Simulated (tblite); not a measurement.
**C2H4F2O: geometry relaxation**

System: C2H4F2O, SMILES OCC(F)F.
Method: GFN2-xTB geometry optimisation, gas phase (tblite 0.8.0).

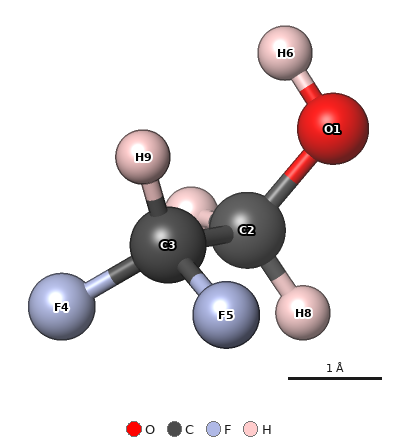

Fig. 1: The starting structure (ball-and-stick view, seen at a tilt; atoms are numbered from 1 in the order of the input).

**The input**
```
{"job": {"xc": "GFN2-xTB", "basis": "xTB", "kind": "relax"}, "charge": 0, "multiplicity": 1}
O      1.451600    -0.032800     0.778100
C      0.537500    -0.236100    -0.322600
C     -0.899100     0.047100     0.059200
F     -1.617000     0.340900    -1.075700
F     -1.482100    -1.049500     0.616800
H      1.504300     0.927400     0.932400
H      0.865000     0.404700    -1.142600
H      0.652900    -1.276800    -0.628900
H     -0.999600     0.881000     0.758100
```

The first line tells a small driver script what to run in tblite; the rest is the geometry in Å.

Launched with:
```bash
OMP_NUM_THREADS=1 python <driver script> task.json out
```

**The program's output**
```
step      E/eV     max force
  0    -539.82294    1.683
  1    -539.87365    0.401
  2    -539.87995    0.260
  3    -539.88362    0.203
  4    -539.88676    0.141
  5    -539.88782    0.085
  6    -539.88892    0.109
  7    -539.88974    0.117
  8    -539.89026    0.075
  9    -539.89047    0.043
 10    -539.89060    0.047
 11    -539.89075    0.054
 12    -539.89088    0.041
 13    -539.89098    0.027
 14    -539.89098    0.027
 15    -539.89101    0.024
 16    -539.89108    0.020
 17    -539.89110    0.017
 18    -539.89116    0.018
 19    -539.89118    0.017
 20    -539.89122    0.016
 21    -539.89125    0.016
 22    -539.89129    0.020
 23    -539.89133    0.019
 24    -539.89135    0.015
 25    -539.89138    0.016
 26    -539.89141    0.016
 27    -539.89143    0.013
 28    -539.89145    0.009
 29    -539.89145    0.007
 30    -539.89146    0.006
 31    -539.89146    0.004
```

**Trajectory as extended XYZ (Å, eV, eV/Å), 12 frames, from step=0 to step=31**
```
9
Properties=species:S:1:pos:R:3:forces:R:3 step=0 energy=-539.82294
O     1.4516   -0.0328    0.7781   -0.8770   0.2890  -0.7730
C     0.5375   -0.2361   -0.3226    1.4730   0.0500   0.8120
C    -0.8991    0.0471    0.0592   -0.4460  -0.3640  -0.4460
F    -1.6170    0.3409   -1.0757    0.1780  -0.1180   0.5370
F    -1.4821   -1.0495    0.6168    0.0830   0.4110  -0.2040
H     1.5043    0.9274    0.9324    0.0620  -0.4770   0.0710
H     0.8650    0.4047   -1.1426   -0.2860   0.0940  -0.2300
H     0.6529   -1.2768   -0.6289   -0.0530  -0.0480   0.1010
H    -0.9996    0.8810    0.7581   -0.1330   0.1640   0.1320
9
Properties=species:S:1:pos:R:3:forces:R:3 step=2 energy=-539.87995
O     1.4338   -0.0289    0.7643    0.0050  -0.0410   0.1180
C     0.5670   -0.2342   -0.3093    0.0010   0.0200  -0.1470
C    -0.9027    0.0428    0.0518    0.1860   0.0440   0.0200
F    -1.6140    0.3378   -1.0645    0.0020  -0.0400   0.0650
F    -1.4819   -1.0416    0.6121   -0.0280   0.0600  -0.0690
H     1.5059    0.9180    0.9350    0.0300  -0.0590   0.0810
H     0.8562    0.4067   -1.1492   -0.1920   0.0330  -0.1720
H     0.6528   -1.2777   -0.6249    0.0670  -0.0050   0.1290
H    -1.0034    0.8831    0.7595   -0.0700  -0.0140  -0.0250
9
Properties=species:S:1:pos:R:3:forces:R:3 step=5 energy=-539.88782
O     1.4305   -0.0327    0.7686    0.0490  -0.0030  -0.0450
C     0.5727   -0.2314   -0.3157   -0.0680   0.0100   0.0170
C    -0.8919    0.0453    0.0518   -0.0850   0.0020  -0.0010
F    -1.6129    0.3348   -1.0584    0.0080   0.0350  -0.0710
F    -1.4827   -1.0354    0.6056    0.0360  -0.0350   0.0170
H     1.5095    0.9117    0.9443    0.0250  -0.0080   0.0770
H     0.8374    0.4098   -1.1665   -0.0470  -0.0260  -0.0340
H     0.6599   -1.2792   -0.6129    0.0560  -0.0030   0.0300
H    -1.0091    0.8831    0.7580    0.0280   0.0270   0.0090
9
Properties=species:S:1:pos:R:3:forces:R:3 step=8 energy=-539.89026
O     1.4348   -0.0334    0.7634    0.0100   0.0270  -0.0690
C     0.5685   -0.2292   -0.3166    0.0430  -0.0010   0.0200
C    -0.8960    0.0468    0.0512    0.0100  -0.0070  -0.0140
F    -1.6116    0.3377   -1.0637    0.0000   0.0050   0.0140
F    -1.4797   -1.0372    0.6051   -0.0220  -0.0010   0.0030
H     1.5138    0.9075    0.9580   -0.0080  -0.0050   0.0300
H     0.8234    0.4069   -1.1764   -0.0070  -0.0320   0.0360
H     0.6690   -1.2792   -0.6041   -0.0190   0.0190  -0.0040
H    -1.0086    0.8861    0.7579   -0.0080  -0.0050  -0.0160
9
Properties=species:S:1:pos:R:3:forces:R:3 step=11 energy=-539.89075
O     1.4392   -0.0315    0.7576    0.0490  -0.0050   0.0220
C     0.5692   -0.2291   -0.3156   -0.0160  -0.0040  -0.0110
C    -0.8961    0.0463    0.0507    0.0080  -0.0010   0.0170
F    -1.6113    0.3387   -1.0638    0.0050  -0.0070   0.0050
F    -1.4812   -1.0374    0.6051   -0.0120   0.0100  -0.0090
H     1.5133    0.9072    0.9636   -0.0230   0.0110   0.0070
H     0.8209    0.4040   -1.1758    0.0060   0.0160  -0.0270
H     0.6687   -1.2782   -0.6033   -0.0100  -0.0180  -0.0040
H    -1.0091    0.8860    0.7563   -0.0070  -0.0010  -0.0010
9
Properties=species:S:1:pos:R:3:forces:R:3 step=14 energy=-539.89098
O     1.4452   -0.0305    0.7545    0.0100  -0.0060   0.0040
C     0.5699   -0.2293   -0.3154    0.0010  -0.0020  -0.0060
C    -0.8951    0.0458    0.0513   -0.0090   0.0070   0.0110
F    -1.6106    0.3387   -1.0630    0.0130  -0.0050  -0.0120
F    -1.4835   -1.0365    0.6044    0.0020  -0.0040   0.0020
H     1.5111    0.9076    0.9680   -0.0260  -0.0020  -0.0040
H     0.8194    0.4030   -1.1773    0.0050   0.0110  -0.0190
H     0.6676   -1.2787   -0.6028    0.0010  -0.0140   0.0010
H    -1.0102    0.8858    0.7551    0.0020   0.0140   0.0230
9
Properties=species:S:1:pos:R:3:forces:R:3 step=16 energy=-539.89108
O     1.4457   -0.0308    0.7545   -0.0030   0.0030  -0.0150
C     0.5701   -0.2294   -0.3159    0.0020  -0.0010  -0.0030
C    -0.8955    0.0463    0.0520    0.0130   0.0020  -0.0010
F    -1.6096    0.3384   -1.0636    0.0100   0.0000   0.0060
F    -1.4834   -1.0367    0.6045    0.0020   0.0080   0.0010
H     1.5091    0.9074    0.9678   -0.0190  -0.0040   0.0020
H     0.8197    0.4036   -1.1785   -0.0020  -0.0080   0.0060
H     0.6676   -1.2795   -0.6028   -0.0030   0.0060   0.0010
H    -1.0101    0.8867    0.7567    0.0000  -0.0050   0.0020
9
Properties=species:S:1:pos:R:3:forces:R:3 step=19 energy=-539.89118
O     1.4464   -0.0310    0.7525    0.0120   0.0030  -0.0010
C     0.5704   -0.2297   -0.3167   -0.0010  -0.0020   0.0050
C    -0.8942    0.0471    0.0529    0.0010  -0.0050  -0.0040
F    -1.6069    0.3382   -1.0636   -0.0060   0.0110   0.0040
F    -1.4828   -1.0357    0.6050    0.0030   0.0030   0.0040
H     1.5036    0.9069    0.9681   -0.0080   0.0060   0.0120
H     0.8198    0.4032   -1.1793   -0.0030  -0.0080  -0.0010
H     0.6671   -1.2799   -0.6026   -0.0040   0.0000  -0.0050
H    -1.0098    0.8869    0.7587    0.0060  -0.0080  -0.0140
9
Properties=species:S:1:pos:R:3:forces:R:3 step=22 energy=-539.89129
O     1.4490   -0.0302    0.7500    0.0040   0.0060   0.0030
C     0.5709   -0.2304   -0.3170    0.0060  -0.0030  -0.0050
C    -0.8925    0.0471    0.0530   -0.0100  -0.0020   0.0010
F    -1.6052    0.3399   -1.0629   -0.0120   0.0030  -0.0030
F    -1.4819   -1.0344    0.6062   -0.0040  -0.0120   0.0000
H     1.4961    0.9071    0.9707    0.0000   0.0010   0.0140
H     0.8193    0.4012   -1.1803    0.0000   0.0020  -0.0120
H     0.6660   -1.2804   -0.6034    0.0060  -0.0110   0.0000
H    -1.0082    0.8861    0.7585    0.0110   0.0160   0.0030
9
Properties=species:S:1:pos:R:3:forces:R:3 step=25 energy=-539.89138
O     1.4513   -0.0290    0.7481   -0.0120  -0.0010  -0.0080
C     0.5718   -0.2314   -0.3178   -0.0070   0.0030  -0.0060
C    -0.8921    0.0469    0.0531    0.0060   0.0040   0.0000
F    -1.6055    0.3417   -1.0622   -0.0040  -0.0080   0.0100
F    -1.4816   -1.0346    0.6069   -0.0010   0.0070  -0.0090
H     1.4903    0.9075    0.9748    0.0000  -0.0050   0.0060
H     0.8189    0.3997   -1.1825    0.0000  -0.0030  -0.0020
H     0.6660   -1.2819   -0.6039    0.0120   0.0040   0.0090
H    -1.0055    0.8870    0.7583    0.0060   0.0000   0.0010
9
Properties=species:S:1:pos:R:3:forces:R:3 step=28 energy=-539.89145
O     1.4517   -0.0281    0.7458    0.0000  -0.0050   0.0050
C     0.5718   -0.2317   -0.3194    0.0000   0.0030   0.0020
C    -0.8912    0.0473    0.0532    0.0000   0.0010  -0.0050
F    -1.6065    0.3421   -1.0606   -0.0050   0.0020  -0.0010
F    -1.4815   -1.0340    0.6064    0.0030   0.0060   0.0040
H     1.4853    0.9071    0.9789   -0.0040  -0.0030  -0.0040
H     0.8186    0.3982   -1.1849   -0.0010  -0.0010  -0.0040
H     0.6677   -1.2828   -0.6030    0.0040   0.0060   0.0040
H    -1.0023    0.8879    0.7585    0.0020  -0.0090  -0.0010
9
Properties=species:S:1:pos:R:3:forces:R:3 step=31 energy=-539.89146
O     1.4516   -0.0283    0.7457   -0.0020   0.0000   0.0020
C     0.5719   -0.2315   -0.3196    0.0010  -0.0010  -0.0020
C    -0.8909    0.0474    0.0527   -0.0020   0.0000  -0.0010
F    -1.6071    0.3425   -1.0604   -0.0010   0.0020  -0.0020
F    -1.4812   -1.0334    0.6067    0.0010  -0.0020   0.0030
H     1.4839    0.9067    0.9795   -0.0010   0.0010   0.0000
H     0.8184    0.3978   -1.1858    0.0020   0.0010   0.0000
H     0.6684   -1.2825   -0.6025    0.0010  -0.0020  -0.0020
H    -1.0014    0.8874    0.7585    0.0010   0.0020   0.0010
```

**Summary**

- outcome: converged
- total energy: −539.8915 eV
- hardware: 1 CPU thread, shared host
- peak memory: 0.18 GiB

Run time: the GFN2-xTB geometry optimisation behind this (9 atoms in its input) needed 0.09 s on one thread of Arm Neoverse V1. The machine was shared, so the time is rough.
